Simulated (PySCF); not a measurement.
# NMR shielding calculation, with input and output: CH12N2Si4

System: CH12N2Si4.
Method: GIAO PBE0/pcSseg-1 NMR shielding, non-relativistic, gas phase (PySCF 2.14.0).

The geometry comes from this level: GFN2-xTB. It belongs to a series of runs on one base structure; here: constitutional isomer. Figures and captions count atoms from 1; the log counts them from 0 in places.

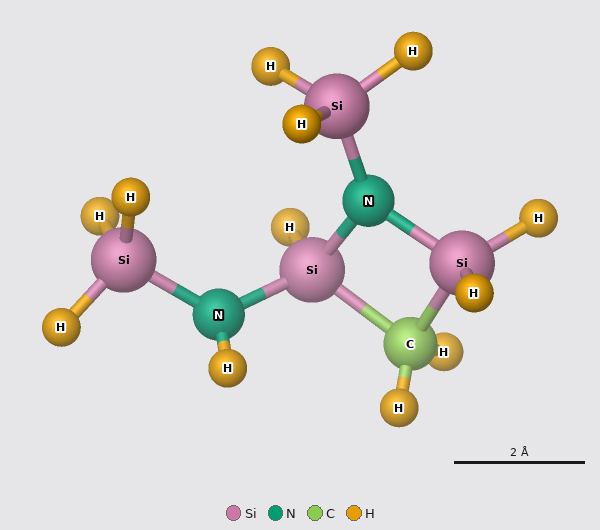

*The structure as given in the input (ball-and-stick view, seen at a tilt).*

Bond lengths as drawn: C–H 1.08 to 1.09 Å, C–Si 1.91 Å, H–N 1.01 Å, H–Si 1.46 to 1.47 Å and N–Si 1.72 to 1.76 Å.

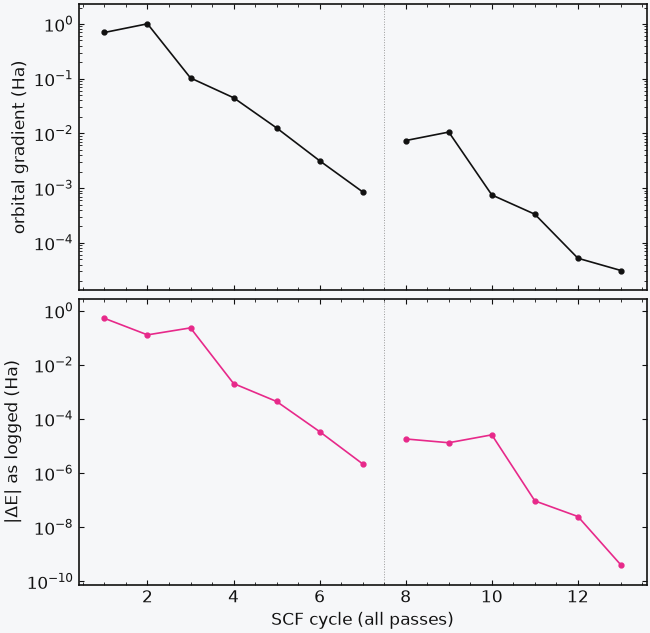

*Convergence of the self-consistent field: orbital gradient and size of the energy change against the SCF cycle. The dotted line marks the change from a coarse to the final integration grid.*

The first 7 cycles use a coarse grid, the final grid takes over at cycle 8, and the field converges after 13 cycles in all.

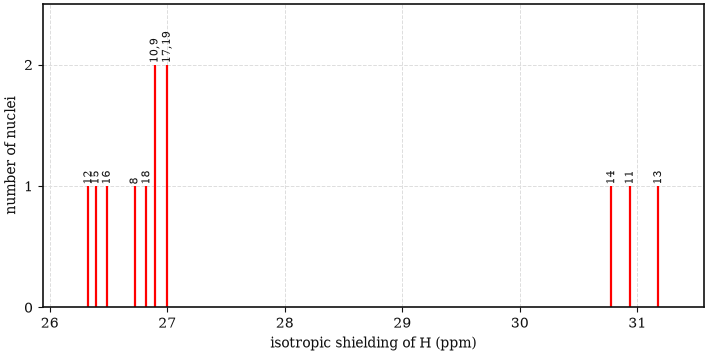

*Isotropic shieldings of the hydrogen nuclei in this fixed geometry, labelled by atom number; shielding grows to the right, so chemical shift grows to the left.*

The least shielded is H12 (26.3 ppm), the most shielded H13 (31.2 ppm).

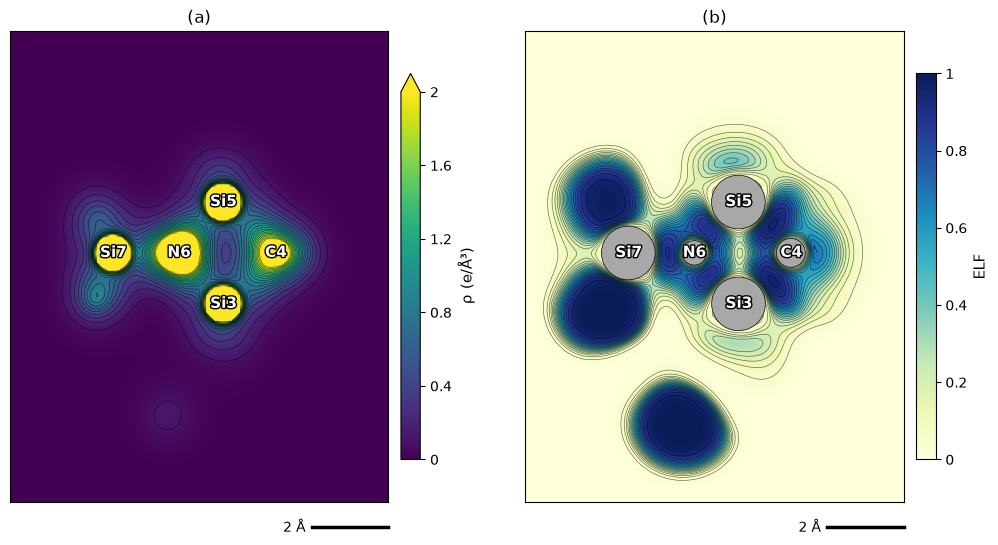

*(a) total electron density; (b) ELF on the plane of atoms Si3, N6 and Si5. Grey discs, where drawn, cover atomic cores.*

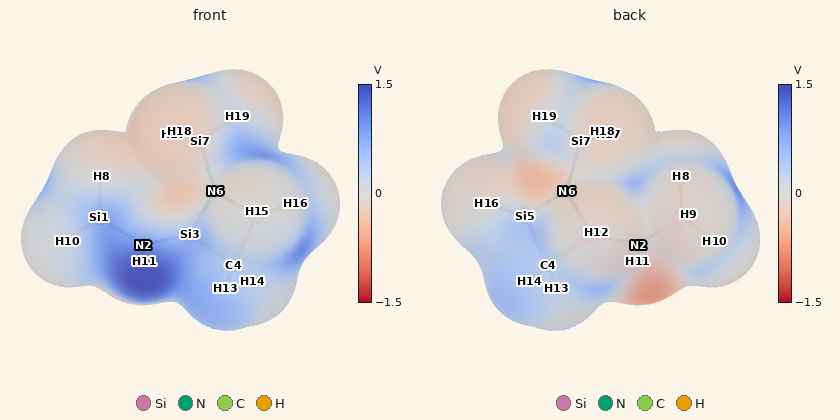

*The electrostatic potential painted on the density surface at 0.001 e/bohr³, seen face on and from behind; red is negative and blue positive.*

Its dipole moment is 1.34 D.

The input and output of the run follow.

### Input file
```
{"job": {"kind": "nmr", "xc": "PBE0", "basis": "pcSseg-1"}, "charge": 0, "multiplicity": 1}
Si    -2.591883     1.212807     0.608020
N     -1.800118    -0.289818     0.276937
Si    -0.380055    -0.494445    -0.684478
C      0.403291    -2.228799    -0.568300
Si     1.939004    -1.420682     0.220856
N      1.110879     0.114220     0.027271
Si     1.548720     1.704764     0.530772
H     -1.797810     2.118753     1.444703
H     -2.864468     1.832434    -0.686415
H     -3.827792     0.839425     1.302893
H     -1.949154    -1.008427     0.966674
H     -0.639482     0.097560    -1.994138
H     -0.121206    -2.946183     0.054814
H      0.579874    -2.705565    -1.526169
H      2.192683    -1.751363     1.625269
H      3.170148    -1.471758    -0.566965
H      0.774971     2.650828    -0.275738
H      1.253072     1.896069     1.959120
H      2.989521     1.859430     0.307739
```

The first line tells a small driver script what to run in PySCF; the rest is the geometry in Å.

Command:
```bash
OMP_NUM_THREADS=1 python <driver script> task.json out
```

### What the program printed
```
coarse grid: 17152 points
cycle   1  E = -1312.0369920511  dE =  5.214e-01  |g| = 6.988e-01  |ddm| = 4.028e+00
cycle   2  E = -1311.9095685104  dE =  1.274e-01  |g| = 1.007e+00  |ddm| = 1.532e+00
cycle   3  E = -1312.1405692072  dE = -2.310e-01  |g| = 1.030e-01  |ddm| = 1.079e+00
cycle   4  E = -1312.1425994967  dE = -2.030e-03  |g| = 4.482e-02  |ddm| = 1.386e-01
cycle   5  E = -1312.1430402097  dE = -4.407e-04  |g| = 1.257e-02  |ddm| = 4.741e-02
cycle   6  E = -1312.1430740731  dE = -3.386e-05  |g| = 3.156e-03  |ddm| = 1.418e-02
cycle   7  E = -1312.1430762445  dE = -2.171e-06  |g| = 8.511e-04  |ddm| = 3.478e-03
final grid: 145360 points
cycle   8  E = -1312.1761554353  dE = -1.816e-05  |g| = 7.390e-03  |ddm| = 2.118e-02
cycle   9  E = -1312.1761422776  dE =  1.316e-05  |g| = 1.056e-02  |ddm| = 1.607e-02
cycle  10  E = -1312.1761680265  dE = -2.575e-05  |g| = 7.486e-04  |ddm| = 9.690e-03
cycle  11  E = -1312.1761681197  dE = -9.326e-08  |g| = 3.322e-04  |ddm| = 8.738e-04
cycle  12  E = -1312.1761681445  dE = -2.472e-08  |g| = 5.212e-05  |ddm| = 3.190e-04
cycle  13  E = -1312.1761681449  dE = -3.988e-10  |g| = 3.110e-05  |ddm| = 7.495e-05
converged SCF energy = -1312.1761681449

GIAO shielding tensors (ppm)
atom      isotropic    diamagn.    paramagn.     s11        s22        s33       span
  0 Si     408.105     880.085    -471.980    363.585    393.912    466.817    103.232
  1 N      229.681     328.357     -98.676    196.269    230.739    262.034     65.765
  2 Si     360.710     882.938    -522.227    335.914    359.968    386.250     50.336
  3 C      183.060     261.387     -78.327    156.271    189.466    203.444     47.174
  4 Si     375.819     882.134    -506.315    344.148    362.296    421.014     76.866
  5 N      212.648     334.479    -121.832    174.627    217.556    245.761     71.134
  6 Si     409.200     881.274    -472.074    376.245    384.165    467.190     90.945
  7 H       26.722      30.343      -3.621     22.411     26.277     31.477      9.066
  8 H       26.894      29.553      -2.659     23.719     25.171     31.792      8.073
  9 H       26.891      28.390      -1.500     23.169     24.944     32.559      9.390
 10 H       30.936      34.628      -3.693     22.839     29.442     40.527     17.688
 11 H       26.329      31.588      -5.259     22.754     24.735     31.497      8.742
 12 H       31.178      32.599      -1.422     27.063     28.643     37.827     10.763
 13 H       30.779      31.083      -0.305     26.886     27.439     38.011     11.126
 14 H       26.390      30.364      -3.974     23.100     24.131     31.939      8.839
 15 H       26.486      29.875      -3.389     23.417     24.048     31.994      8.576
 16 H       26.989      31.043      -4.053     23.694     25.719     31.555      7.861
 17 H       26.823      30.580      -3.757     23.474     24.960     32.035      8.560
 18 H       27.005      29.588      -2.583     23.126     25.290     32.599      9.473
```

### Results in brief

- outcome: converged
- total energy: −1312.176168 hartree
- HOMO: −7.20 eV
- LUMO: −0.24 eV
- dipole moment: 1.34 D
- isotropic shielding, Si: 360.7 to 409.2 ppm
- isotropic shielding, N: 212.6 to 229.7 ppm
- isotropic shielding, C: 183.1 ppm
- isotropic shielding, H: 26.3 to 31.2 ppm
- hardware: 1 CPU thread, shared host
- wall time: 48 s
- peak memory: 0.93 GiB

Hardware used: one thread of Arm Neoverse V2. The machine was shared with other jobs.
